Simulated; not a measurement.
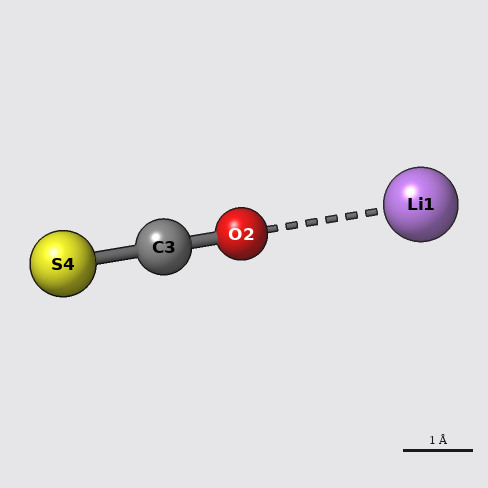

Two molecules or ions; the broken line marks their closest contact (measured against van der Waals radii). The species has charge +1 and is a spin singlet. Geometry: a pair of rigid molecules at a changed separation. Program: an electronic-structure code.

Which two species are they?

Answer. Li and COS (`O=C=S.[Li+]`).

How long is the contact?

Answer. Li1···O2 is 2.72 Å.

Give the counterpoise-corrected interaction energy (kJ/mol, monomers kept as in the pair) with RHF-CCSD(T) (frozen core)/def2-TZVPPD; ωB97M-V/def2-TZVPPD.

```csv
level,interaction energy (kJ/mol)
RHF-CCSD(T) (frozen core)/def2-TZVPPD,−56.4
ωB97M-V/def2-TZVPPD,−58.7
```

Timing: 6 timed runs behind this took 1.6 to 5.5 s of wall time each (median 4.2 s), on 2 threads of Arm Neoverse V2. The hosts were shared, and the program was a development build.
